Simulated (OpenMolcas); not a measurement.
## Excited-state calculation of SiH$_{3}$ (charge +1) (part 1 of 3)

The run: excited-state calculation of SiH$_{3}$, charge +1, SMILES [SiH3+]. Method and program: CASPT2/cc-pVTZ (OpenMolcas 26.06).

Some settings of this run were made unusual or wrong on purpose. The geometry comes from this level: PBE0-D4/def2-TZVP.

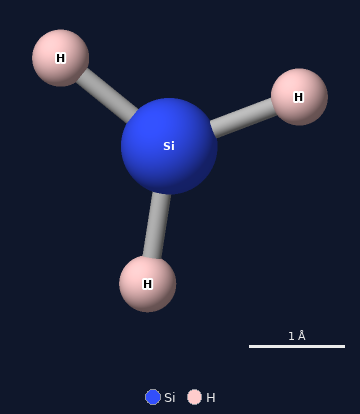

Figure 1. The structure (ball-and-stick view, seen on its broad side).

### What the run reported

| quantity | value |
| --- | --- |
| outcome | converged |
| total energy | −290.479656 hartree |
| CASSCF energy | −290.396448 hartree |
| basis functions | 76 |
| hardware | 1 thread of Intel Xeon @ 2.50GHz (Skylake/Cascade Lake), 96 GiB of memory available, shared host |
| wall time | 13 s |
| peak memory | 0.084 GiB |

Some settings of this run were drawn to be unusual or wrong (shift set to 5.0 (from default)). It converged; results that depend on the unusual settings are not reference values.

### Input
```
* H3Si CASPT2
>>> EXPORT MOLCAS_PRINT=2

&GATEWAY
 COORD=struct.xyz
 BASIS=cc-pVTZ
 GROUP=NoSym
 RICD

&SEWARD

&RASSCF
 FILEORB=$CurrDir/step2.RasOrb
 SPIN=1
 NACTEL=6 0 0
 INACTIVE=5
 RAS2=7
 CIROOT=4 4 1
 ORBLISTING=Nothing

&CASPT2
 MULTISTATE=all
 SHIFT=5
```

### File struct.xyz
```
4

Si     0.000000     0.000000     0.000000
H      0.686900     0.675400     1.113000
H     -0.118400    -1.467200    -0.009900
H     -0.568500     0.791700    -1.103100
```

Run as:
```bash
export MOLCAS_MEM=1860
pymolcas step11.inp > step11.log
```

### Log
```
--- Start Module: gateway ---

                                              &GATEWAY

                       available to each process: 1.9 GB of memory, 1 thread

++    Symmetry information:
      ---------------------

                    Character Table for C1

                             E
                    a        1  x, y, xy, Rz, z, xz, Ry, yz, Rx, I
--

++    Basis set information:
      ----------------------

      Basis set label: SI.CC-PVTZ.........

      Electronic valence basis set:
      ------------------
      Associated Effective Charge  14.000000 au
      Associated Actual Charge     14.000000 au
      Nuclear Model: Point charge

      Shell  nPrim  nBasis  Cartesian Spherical Contaminant
         s      15       5        X
         p       9       4        X
         d       2       2                 X
         f       1       1                 X

      Basis set label: H.CC-PVTZ.........

      Electronic valence basis set:
      ------------------
      Associated Effective Charge   1.000000 au
      Associated Actual Charge      1.000000 au
      Nuclear Model: Point charge

      Shell  nPrim  nBasis  Cartesian Spherical Contaminant
         s       5       3        X
         p       2       2        X
         d       1       1                 X
--

++    Molecular structure info:
      -------------------------

                    ************************************************
                    **** Cartesian Coordinates / bohr, angstrom ****
                    ************************************************

     Center  Label                x              y              z                     x              y              z
        1      SI1              0.000000       0.000000       0.000000              0.000000       0.000000       0.000000
        2      H2               1.298053       1.276321       2.103265              0.686900       0.675400       1.113000
        3      H3              -0.223744      -2.772606      -0.018708             -0.118400      -1.467200      -0.009900
        4      H4              -1.074309       1.496096      -2.084557             -0.568500       0.791700      -1.103100

                    ***************************************
                    *    InterNuclear Distances / bohr    *
                    ***************************************

               1 SI1           2 H2            3 H3            4 H4
    1 SI1      0.000000
    2 H2       2.781665        0.000000
    3 H3       2.781682        4.817930        0.000000
    4 H4       2.781694        4.818118        4.817988        0.000000

                    *******************************************
                    *    InterNuclear Distances / angstrom    *
                    *******************************************

               1 SI1           2 H2            3 H3            4 H4
    1 SI1      0.000000
    2 H2       1.471994        0.000000
    3 H3       1.472003        2.549539        0.000000
    4 H4       1.472009        2.549638        2.549570        0.000000

                    **************************************
                    *    Valence Bond Angles / degree    *
                    **************************************
                          Atom centers                 Phi
                      2 H2       1 SI1      3 H3       120.00
                      2 H2       1 SI1      4 H4       120.00
                      3 H3       1 SI1      4 H4       120.00
--

            Nuclear Potential Energy             15.72145008 au

--- Stop Module: gateway /rc=_RC_ALL_IS_WELL_ ---

--- Start Module: seward ---

                                              &SEWARD

                       available to each process: 1.9 GB of memory, 1 thread

               SEWARD will generate:
                  Multipole Moment integrals up to order  2
                  Kinetic Energy integrals
                  Nuclear Attraction integrals (point charge)
                  One-Electron Hamiltonian integrals
                  Velocity integrals
                  Orbital angular momentum around ( -0.0000  -0.0000   0.0000 )
                  Velocity quadrupole around ( -0.0000  -0.0000   0.0000 )
                  RI decomposed two-electron repulsion integrals stored Cholesky style
                   - acCD auxiliary basis
                   - CD Threshold:   1.00E-04

                   Integrals are discarded if absolute value <: 1.00E-14
                   Integral cutoff threshold is set to       <: 1.00E-16

            Nuclear Potential Energy             15.72145008 au

      Basis set specifications :
      Symmetry species         a
      Basis functions           76

--- Stop Module: seward /rc=_RC_ALL_IS_WELL_ ---
--- Module seward spent 1 second ---

--- Start Module: rasscf ---

                                              &RASSCF

                       available to each process: 1.9 GB of memory, 1 thread

      Header of the ONEINT file:
      --------------------------

      OrdInt status: non-squared

      Cartesian coordinates in angstrom:
      -----------------------------------------------------
      No.  Label        X            Y            Z
      -----------------------------------------------------
       1   SI1        0.00000000   0.00000000   0.00000000
       2   H2         0.68690000   0.67540000   1.11300000
       3   H3        -0.11840000  -1.46720000  -0.00990000
       4   H4        -0.56850000   0.79170000  -1.10310000
      -----------------------------------------------------
      Nuclear repulsion energy =   15.72145008

++    Wave function specifications:
      -----------------------------

      Number of closed shell electrons          10
      Number of electrons in active shells       6
      Max number of holes in RAS1 space          0
      Max nr of electrons in RAS3 space          0
      Number of inactive orbitals                5
      Number of active orbitals                  7
      Number of secondary orbitals              64
      Spin quantum number                      0.0
      State symmetry                             1
--

++    Orbital specifications:
      -----------------------

      Symmetry species                           1
                                                 a
      Frozen orbitals                            0
      Inactive orbitals                          5
      Active orbitals                            7
      RAS1 orbitals                              0
      RAS2 orbitals                              7
      RAS3 orbitals                              0
      Secondary orbitals                        64
      Deleted orbitals                           0
      Number of basis functions                 76
--

++    CI expansion specifications:
      ----------------------------

      Number of CSFs                           490
      Number of spin combinations              630
      Number of determinants                  1225
      Number of root(s) required                 4
      Root chosen for geometry opt.              4
      CI roots used                              1     2     3     4
      weights                                0.250 0.250 0.250 0.250
      highest root included in the CI            4
      max. size of the explicit Hamiltonian    200
--

++    Optimization specifications:
      ----------------------------

      RASSCF algorithm: LK RI/DF
      Maximum number of macro iterations       200
      Maximum number of SX iterations          100
      Threshold for RASSCF energy            1.000E-08
      Threshold for max MO rotation          1.000E-01
      Threshold for max BLB element          1.000E-04
      Level shift parameter                  5.000E-01
      Make Quasi-Newton update
--

      The MO-coefficients are taken from the file:
      step2.RasOrb
      Title: RASSCF average (pseudo-natural) orbitals

      Total molecular charge    1.00

      ************************************************************************************************************************
      *                                            Wave function control section                                             *
      ************************************************************************************************************************

                                         RASSCF iterations: Energy and convergence statistics
                                         ----------------------------------------------------

          iter iter root      energy       change     param      element    value   shift minimum  type update hh:mm:ss
 Nr of preliminary CI iterations:   4
        1   1    4    0  -290.19829204    0.00E+00   1.44E-04    7  24 1 -3.12E-05   0.06   0.00    SX    NO    0:00:00
        2   1    4    0  -290.19829206   -2.09E-08* -4.84E-05   10  24 1 -9.41E-06   0.06   0.00    SX    NO    0:00:00
        3   1    4    0  -290.19829206   -2.39E-09  -2.22E-05   10  22 1  3.97E-06   0.06   0.00    SX    NO    0:00:00
        4   6    4    0  -290.19829323   -1.16E-06* -9.94E-05    7  24 1  2.54E-05   0.06   0.00    SX    NO    0:00:00
        5   3    4    0  -290.19829324   -1.07E-08*  7.04E-05    4  45 1 -1.08E-05   0.06   1.57    QN   YES    0:00:00
        6   3    4    0  -290.19829324   -4.07E-09   5.65E-05    4  45 1  4.98E-06   0.06   1.15    QN   YES    0:00:00
      Convergence after  6 iterations
        7   1    4    0  -290.19829324   -1.69E-10   5.65E-05    7  24 1 -3.67E-06   0.06   1.15    QN   YES    0:00:00

      ************************************************************************************************************************
                                                      Wave function printout:
                       occupation of active orbitals, and spin coupling of open shells (u,d: Spin up or down)
      ************************************************************************************************************************

      Note: transformation to natural orbitals
      has been made, which may change the order of the CSFs.

      printout of CI-coefficients larger than  0.05 for root  1
      energy=    -290.396448
      conf/sym  1111111     Coeff  Weight
             1  2220000  -0.97931 0.95904
             4  22u00d0  -0.06950 0.00483
            19  2200020   0.05308 0.00282
            23  2200002   0.06759 0.00457
            32  2ud00ud  -0.05940 0.00353
            46  2020200   0.07747 0.00600
            64  0222000   0.05631 0.00317

      printout of CI-coefficients larger than  0.05 for root  2
      energy=    -290.198195
      conf/sym  1111111     Coeff  Weight
             6  2u2d000   0.94719 0.89717
            10  u22d000   0.05735 0.00329
            20  220u00d   0.08968 0.00804
            37  u2du0d0  -0.05293 0.00280
            45  202ud00  -0.15561 0.02422
            55  ud2ud00   0.13472 0.01815
            75  2uud0d0  -0.10062 0.01012
            86  uu2dd00  -0.08179 0.00669
            98  2u0d020   0.05236 0.00274
           109  2u0d002   0.06340 0.00402

      printout of CI-coefficients larger than  0.05 for root  3
      energy=    -290.194899
      conf/sym  1111111     Coeff  Weight
             2  22ud000   0.95833 0.91839
            17  220u0d0  -0.09803 0.00961
            30  2udu00d   0.10404 0.01082
            35  u2dud00   0.08923 0.00796
            40  u2du00d   0.12711 0.01616
            57  ud2u0d0  -0.05313 0.00282
            77  2uud00d  -0.06515 0.00424
            83  u2ud00d  -0.06899 0.00476
           133  20ud200  -0.07844 0.00615
           169  udud002  -0.05827 0.00340

      printout of CI-coefficients larger than  0.05 for root  4
      energy=    -290.003632
      conf/sym  1111111     Coeff  Weight
             3  22u0d00   0.85404 0.72939
             5  22u000d  -0.08317 0.00692
            18  2200ud0  -0.05911 0.00349
            24  2ud2000  -0.32681 0.10681
            26  2ud0200   0.21803 0.04754
            31  2ud0u0d   0.11602 0.01346
            34  u2d2000   0.19112 0.03653
            41  u2d0u0d   0.07655 0.00586
            58  ud20ud0  -0.06192 0.00383
            84  u2u0d0d  -0.06789 0.00461
           132  20u2d00   0.08197 0.00672
           152  udu2d00  -0.05338 0.00285
           170  udu0d02  -0.05266 0.00277

      Natural orbitals and occupation numbers for root  1
      sym 1:   1.984668   1.974381   1.971070   0.007134   0.013961   0.018670   0.030117

      Natural orbitals and occupation numbers for root  2
      sym 1:   1.948481   1.009348   1.943367   1.000000   0.058548   0.027450   0.012805

      Natural orbitals and occupation numbers for root  3
      sym 1:   1.928729   1.976424   1.003656   1.000000   0.018405   0.009792   0.062994
```
